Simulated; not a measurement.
## Run report: C₃H₁₂AlAs, molecular dynamics (part 3 of 3)

The same run, continued: C₃H₁₂AlAs; RKS r2SCAN/def2-SVP. The geometry comes from this level: PBE0-D4/def2-TZVP.

## Trajectory as extended XYZ, continued
```
17
Properties=species:S:1:pos:R:3:forces:R:3 step=20 time_fs=20.0 energy=-70729.75255 temperature=347.0
C    -0.1765    0.7496   -1.9305   -1.8232  -1.5050   1.6557
Al    0.4219   -0.2609   -0.2499   -0.3477   0.0058  -0.4910
C     1.9447    0.5134    0.7883   -1.9789  -1.6207   0.5453
C    -0.2775   -2.1236   -0.2122    0.4935  -0.3389   0.8828
As   -1.4884    0.8629    1.2143   -0.5943  -1.1087   1.3715
H     0.4256    0.3640   -2.6986    1.4623  -0.5128  -1.6429
H    -0.0578    1.8047   -1.8726    0.1416   1.4135  -0.0922
H    -1.2211    0.4963   -2.2954    0.7173   0.3192   0.5924
H     2.9057    0.0994    0.7978    1.8598  -1.6270  -0.2666
H     1.7653    0.6579    1.8481   -0.4629   0.0158   0.7263
H     2.1719    1.4516    0.4372    0.2473   3.1381  -1.2108
H    -0.3746   -2.6579    0.7735    0.4249   0.3538  -0.4953
H     0.2085   -2.8160   -0.9163    0.2834  -0.0948   0.0300
H    -1.2977   -2.0965   -0.5607   -0.9697   0.2332  -0.4385
H    -2.6724    1.5636    0.5852    0.0797   0.2022   0.2368
H    -2.1943    0.3472    2.5777    0.4727   0.3434  -1.4197
H    -0.7976    1.9353    1.9769   -0.0058   0.7831   0.0161
17
Properties=species:S:1:pos:R:3:forces:R:3 step=21 time_fs=21.0 energy=-70729.92510 temperature=427.2
C    -0.1818    0.7472   -1.9250   -0.4083  -0.9348   1.4543
Al    0.4225   -0.2624   -0.2482   -0.3632   0.0505  -0.4794
C     1.9389    0.5206    0.7931   -0.9659  -1.3835  -0.0459
C    -0.2837   -2.1244   -0.2157    0.2284   0.0577   0.1867
As   -1.4871    0.8618    1.2131   -0.2051  -0.6358   1.4332
H     0.4341    0.3654   -2.7099    0.9563  -0.2440  -1.0744
H    -0.0612    1.8179   -1.8684    0.0883   0.8105  -0.0969
H    -1.2022    0.5020   -2.2594   -0.1685   0.0778   0.2084
H     2.9105    0.0794    0.8163    1.0473  -1.2671  -0.2319
H     1.7636    0.6928    1.8382   -0.5496   0.0585   1.1342
H     2.1981    1.4617    0.4284    0.1594   2.4429  -1.0632
H    -0.3704   -2.6545    0.7451    0.3190   0.0192   0.1817
H     0.2023   -2.8130   -0.9191    0.3051  -0.1311  -0.0750
H    -1.3134   -2.0914   -0.5693   -0.5875   0.2136  -0.3017
H    -2.6837    1.5330    0.5633    0.1573   0.2228   0.3260
H    -2.1588    0.3752    2.5790    0.3030   0.2316  -1.2348
H    -0.7655    1.9559    1.9738   -0.3159   0.4110  -0.3212
17
Properties=species:S:1:pos:R:3:forces:R:3 step=22 time_fs=22.0 energy=-70730.05067 temperature=487.5
C    -0.1875    0.7440   -1.9182    1.4654  -0.2119   0.9889
Al    0.4230   -0.2638   -0.2466   -0.3841   0.0985  -0.4764
C     1.9324    0.5266    0.7978    0.5445  -0.4642  -0.5592
C    -0.2898   -2.1252   -0.2190   -0.1522   0.4716  -0.6837
As   -1.4858    0.8606    1.2120    0.2270  -0.1431   1.2851
H     0.4517    0.3644   -2.7314    0.1794   0.1441  -0.1966
H    -0.0638    1.8388   -1.8651    0.0099  -0.0195  -0.1067
H    -1.1850    0.5084   -2.2213   -1.2237  -0.2099  -0.2230
H     2.9254    0.0474    0.8327   -0.1118  -0.6221  -0.2134
H     1.7566    0.7283    1.8392   -0.5140   0.0461   1.0842
H     2.2258    1.4952    0.4094   -0.1859   0.8376  -0.5072
H    -0.3630   -2.6509    0.7184    0.1943  -0.3593   0.9133
H     0.1990   -2.8112   -0.9227    0.2763  -0.1111  -0.1331
H    -1.3348   -2.0842   -0.5807   -0.0224   0.1620  -0.0900
H    -2.6935    1.5045    0.5444    0.2204   0.2384   0.3983
H    -2.1204    0.4054    2.5685    0.0659   0.0710  -0.8783
H    -0.7364    1.9806    1.9677   -0.5890   0.0716  -0.6019
17
Properties=species:S:1:pos:R:3:forces:R:3 step=23 time_fs=23.0 energy=-70729.97309 temperature=453.3
C    -0.1919    0.7406   -1.9107    2.9046   0.4059   0.4809
Al    0.4233   -0.2652   -0.2452   -0.4019   0.1483  -0.4667
C     1.9262    0.5323    0.8021    1.7615   0.4216  -0.6405
C    -0.2960   -2.1256   -0.2228   -0.4627   0.7184  -1.3402
As   -1.4845    0.8593    1.2111    0.6747   0.3168   0.8899
H     0.4710    0.3648   -2.7549   -0.5262   0.4389   0.5677
H    -0.0663    1.8595   -1.8628   -0.0622  -0.7331  -0.1000
H    -1.1794    0.5127   -2.1853   -1.9263  -0.4119  -0.5261
H     2.9393    0.0093    0.8471   -1.0644   0.0242  -0.1989
H     1.7447    0.7642    1.8505   -0.3716  -0.0579   0.5923
H     2.2517    1.5367    0.3856   -0.5462  -0.6439   0.0665
H    -0.3539   -2.6507    0.7004    0.0856  -0.6036   1.3757
H     0.1984   -2.8105   -0.9275    0.2019  -0.0405  -0.1348
H    -1.3564   -2.0754   -0.5931    0.4991   0.0885   0.1207
H    -2.7013    1.4782    0.5294    0.2591   0.2528   0.4476
H    -2.0814    0.4364    2.5496   -0.2327  -0.1334  -0.3365
H    -0.7129    2.0059    1.9558   -0.7924  -0.1911  -0.7977
17
Properties=species:S:1:pos:R:3:forces:R:3 step=24 time_fs=24.0 energy=-70729.81176 temperature=375.8
C    -0.1941    0.7376   -1.9028    3.2016   0.6981  -0.0365
Al    0.4235   -0.2665   -0.2440   -0.4099   0.1969  -0.4358
C     1.9215    0.5383    0.8059    2.3969   0.9895  -0.3786
C    -0.3025   -2.1255   -0.2277   -0.5954   0.6439  -1.4433
As   -1.4831    0.8582    1.2103    1.1097   0.7070   0.2830
H     0.4853    0.3694   -2.7729   -1.0010   0.5723   1.0422
H    -0.0694    1.8732   -1.8615   -0.1085  -1.1584  -0.0700
H    -1.1923    0.5132   -2.1543   -1.7449  -0.4064  -0.5668
H     2.9429   -0.0286    0.8595   -1.6153   0.5239  -0.1768
H     1.7293    0.7996    1.8675   -0.1804  -0.2291  -0.0862
H     2.2724    1.5722    0.3624   -0.7800  -1.5958   0.4714
H    -0.3438   -2.6563    0.6956    0.0103  -0.5517   1.2923
H     0.1996   -2.8102   -0.9336    0.0995   0.0567  -0.0912
H    -1.3732   -2.0658   -0.6043    0.8337   0.0081   0.2762
H    -2.7065    1.4543    0.5186    0.2663   0.2693   0.4699
H    -2.0445    0.4661    2.5274   -0.5658  -0.3602   0.3554
H    -0.6970    2.0294    1.9362   -0.9168  -0.3641  -0.9050
17
Properties=species:S:1:pos:R:3:forces:R:3 step=26 time_fs=26.0 energy=-70729.72475 temperature=333.4
C    -0.1912    0.7332   -1.8874    1.1617   0.3620  -0.6822
Al    0.4235   -0.2689   -0.2420   -0.3893   0.2739  -0.2942
C     1.9179    0.5529    0.8129    2.1545   1.2817   0.2005
C    -0.3170   -2.1239   -0.2407   -0.1649  -0.1660  -0.2706
As   -1.4798    0.8561    1.2087    1.6788   1.0664  -0.8940
H     0.4832    0.3949   -2.7775   -1.1839   0.4148   1.0871
H    -0.0789    1.8665   -1.8604   -0.1118  -1.0223   0.0473
H    -1.2589    0.5041   -2.1071    0.4015  -0.0020  -0.2224
H     2.9022   -0.0863    0.8797   -1.5895   0.9384  -0.0946
H     1.6949    0.8622    1.8934    0.1372  -0.5422  -1.0426
H     2.2906    1.5929    0.3315   -0.8299  -2.1073   0.7517
H    -0.3240   -2.6803    0.7175   -0.1074   0.2015  -0.0450
H     0.2041   -2.8070   -0.9478   -0.0982   0.2166   0.0329
H    -1.3820   -2.0470   -0.6181    0.7573  -0.1175   0.3311
H    -2.7097    1.4145    0.5105    0.1705   0.3128   0.4286
H    -1.9898    0.5133    2.5000   -1.0496  -0.6722   1.5453
H    -0.6920    2.0652    1.8708   -0.9370  -0.4386  -0.8788
17
Properties=species:S:1:pos:R:3:forces:R:3 step=27 time_fs=27.0 energy=-70729.83859 temperature=390.3
C    -0.1879    0.7315   -1.8805   -0.0949  -0.0373  -0.5298
Al    0.4233   -0.2700   -0.2412   -0.3611   0.2959  -0.1978
C     1.9188    0.5617    0.8165    1.3976   1.0935   0.3158
C    -0.3246   -2.1231   -0.2478    0.3759  -0.5219   0.4415
As   -1.4778    0.8553    1.2078    1.6487   0.9248  -1.0052
H     0.4649    0.4144   -2.7635   -0.8969   0.1555   0.6561
H    -0.0853    1.8474   -1.8595   -0.0781  -0.4888   0.1267
H    -1.2921    0.4985   -2.0875    1.2998   0.1606  -0.0973
H     2.8581   -0.1023    0.8882   -1.0736   0.7971  -0.0271
H     1.6790    0.8864    1.8932    0.2087  -0.6027  -1.1286
H     2.2876    1.5732    0.3266   -0.6523  -1.7779   0.6309
H    -0.3154   -2.6914    0.7315   -0.1738   0.5500  -0.6782
H     0.2053   -2.8026   -0.9548   -0.1555   0.2388   0.0632
H    -1.3748   -2.0390   -0.6201    0.3576  -0.1424   0.2255
H    -2.7085    1.3990    0.5127    0.0706   0.3355   0.3697
H    -1.9767    0.5278    2.5062   -1.0350  -0.6455   1.5911
H    -0.7030    2.0768    1.8252   -0.8376  -0.3352  -0.7565
17
Properties=species:S:1:pos:R:3:forces:R:3 step=28 time_fs=28.0 energy=-70729.97443 temperature=456.8
C    -0.1847    0.7298   -1.8739   -1.1916  -0.4624   0.0019
Al    0.4229   -0.2710   -0.2405   -0.3223   0.3056  -0.1028
C     1.9209    0.5715    0.8204    0.2324   0.6454   0.3659
C    -0.3319   -2.1227   -0.2545    1.0222  -0.6981   0.9960
As   -1.4756    0.8546    1.2067    1.3821   0.5671  -0.7067
H     0.4380    0.4353   -2.7433   -0.3700  -0.2014  -0.0842
H    -0.0925    1.8235   -1.8574   -0.0313   0.2583   0.2121
H    -1.3129    0.4944   -2.0688    1.7821   0.2389  -0.0443
H     2.8037   -0.1106    0.8965   -0.2528   0.3683   0.0645
H     1.6651    0.9049    1.8821    0.2047  -0.5707  -0.9356
H     2.2783    1.5365    0.3277   -0.3036  -0.9920   0.2690
H    -0.3084   -2.6973    0.7389   -0.2355   0.7414  -1.0480
H     0.2050   -2.7960   -0.9611   -0.1710   0.2114   0.0500
H    -1.3641   -2.0323   -0.6200   -0.1934  -0.1373   0.0587
H    -2.7066    1.3866    0.5185   -0.0512   0.3502   0.2939
H    -1.9734    0.5361    2.5276   -0.8327  -0.4928   1.1803
H    -0.7221    2.0852    1.7722   -0.6680  -0.1318  -0.5705
17
Properties=species:S:1:pos:R:3:forces:R:3 step=29 time_fs=29.0 energy=-70730.00869 temperature=474.3
C    -0.1824    0.7277   -1.8674   -2.0078  -0.7680   0.7758
Al    0.4225   -0.2719   -0.2398   -0.2751   0.3032  -0.0223
C     1.9231    0.5817    0.8246   -1.2136  -0.1593   0.4384
C    -0.3384   -2.1229   -0.2605    1.5859  -0.6688   1.3020
As   -1.4733    0.8540    1.2056    0.9525   0.0687  -0.1842
H     0.4076    0.4543   -2.7239    0.2830  -0.5827  -0.9988
H    -0.0999    1.8021   -1.8532    0.0166   0.9945   0.2899
H    -1.3167    0.4926   -2.0506    1.8506   0.2374  -0.0463
H     2.7468   -0.1154    0.9054    0.7307  -0.3021   0.1760
H     1.6531    0.9179    1.8621    0.1188  -0.4331  -0.4774
H     2.2661    1.4903    0.3314    0.2412   0.2909  -0.3965
H    -0.3036   -2.6960    0.7364   -0.2799   0.7550  -1.1178
H     0.2031   -2.7873   -0.9670   -0.1454   0.1387  -0.0085
H    -1.3553   -2.0270   -0.6194   -0.7188  -0.1127  -0.1097
H    -2.7052    1.3776    0.5271   -0.1760   0.3472   0.2116
H    -1.9782    0.5397    2.5603   -0.5238  -0.2735   0.5061
H    -0.7476    2.0924    1.7138   -0.4391   0.1645  -0.3383
17
Properties=species:S:1:pos:R:3:forces:R:3 step=30 time_fs=30.0 energy=-70729.92385 temperature=437.2
C    -0.1817    0.7250   -1.8602   -2.2454  -0.7758   1.3961
Al    0.4219   -0.2726   -0.2390   -0.2229   0.2887   0.0380
C     1.9244    0.5919    0.8291   -2.4904  -1.2766   0.5001
C    -0.3436   -2.1237   -0.2654    1.8343  -0.4238   1.2603
As   -1.4708    0.8534    1.2044    0.4610  -0.4589   0.3420
H     0.3798    0.4678   -2.7140    0.7790  -0.8364  -1.6851
H    -0.1072    1.7902   -1.8463    0.0534   1.3881   0.3398
H    -1.3027    0.4931   -2.0328    1.5021   0.1579  -0.0917
H     2.6969   -0.1231    0.9159    1.5246  -0.9400   0.2778
H     1.6423    0.9268    1.8374   -0.0400  -0.1917   0.1900
H     2.2562    1.4468    0.3313    0.8793   1.7573  -1.2417
H    -0.3015   -2.6876    0.7231   -0.2971   0.5872  -0.8785
H     0.1998   -2.7772   -0.9729   -0.0900   0.0358  -0.1001
H    -1.3533   -2.0228   -0.6198   -0.9840  -0.0919  -0.1999
H    -2.7055    1.3719    0.5378   -0.2808   0.3168   0.1351
H    -1.9879    0.5407    2.5979   -0.2014  -0.0503  -0.1893
H    -0.7773    2.1011    1.6520   -0.1818   0.5134  -0.0928
```

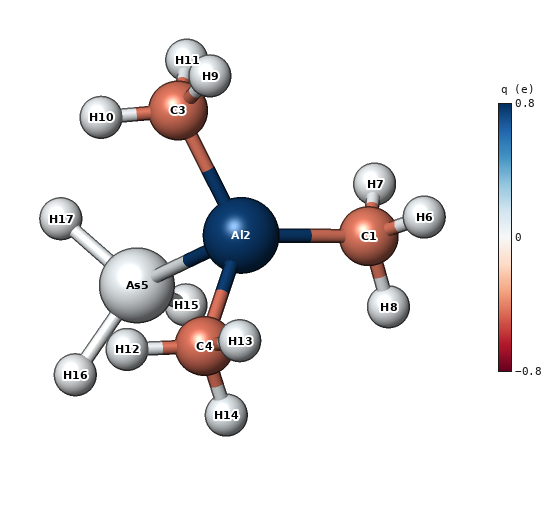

Figure 1. Mulliken charges, as the colour of each atom (ball-and-stick view, seen at a tilt; atoms are numbered from 1 in the order of the input). By element: C −0.43 to −0.42, Al +0.76, As +0.05 and H +0.02 to +0.05 e.

This output came from the following input.

## Input file
```yaml
crystal:
  periodic: [false, false, false]
  atoms:
    - {symbol: C, position_ang: [-0.070577, 0.712369, -1.993466]}
    - {symbol: Al, position_ang: [0.399844, -0.234284, -0.327231]}
    - {symbol: C, position_ang: [1.957310, 0.397264, 0.706790]}
    - {symbol: C, position_ang: [-0.172188, -2.111057, -0.116836]}
    - {symbol: As, position_ang: [-1.523499, 0.886625, 1.251857]}
    - {symbol: H, position_ang: [0.605550, 0.405214, -2.800441]}
    - {symbol: H, position_ang: [0.022304, 1.799705, -1.906872]}
    - {symbol: H, position_ang: [-1.086073, 0.490930, -2.337181]}
    - {symbol: H, position_ang: [2.884225, 0.049757, 0.234825]}
    - {symbol: H, position_ang: [1.969755, 0.017657, 1.733517]}
    - {symbol: H, position_ang: [2.022718, 1.489003, 0.754273]}
    - {symbol: H, position_ang: [-0.126859, -2.456564, 0.920942]}
    - {symbol: H, position_ang: [0.488731, -2.769243, -0.693619]}
    - {symbol: H, position_ang: [-1.187722, -2.290935, -0.483939]}
    - {symbol: H, position_ang: [-2.510678, 1.877884, 0.681867]}
    - {symbol: H, position_ang: [-2.545955, 0.025100, 1.954958]}
    - {symbol: H, position_ang: [-1.145987, 1.710073, 2.460754]}
basis:
  gaussian: {orbitals: def2-SVP}
hamiltonian: {xc: {name: r2SCAN}}
md: {timestep: 1 fs, n_steps: 30, ensemble: nvt_nose_hoover, temperature: 700, initial_velocities: maxwell_boltzmann, seed: 933}
```

Launch command:
```bash
dft run in.yaml --threads 8 --pin off --events-out ev --progress --plain --max-ram 20889MiB
```

## Results in brief

- outcome: finished
- mean temperature over the second half: 421 K
- trajectory: 30 steps, 30 fs
- ensemble: nvt_nose_hoover
- temperature in the input: 700 K
- time step: 1 fs
- potential energy (last step): −70729.9239 eV
- SCF solution under orbital rotations (last step): stable
- largest force (length of the vector) (last step): 2.843 eV/Å
- dipole moment (last step): 2.76 D
- hardware: 8 threads of Intel Xeon @ 2.50GHz, 180 GiB of memory available, shared host
- wall time: 1.8 min (CPU time 12 min)
- peak memory: 0.3 GiB

So short a trajectory is not equilibrated. The mean temperature stays far from the 700 K of the thermostat over the second half: the run isn't equilibrated.
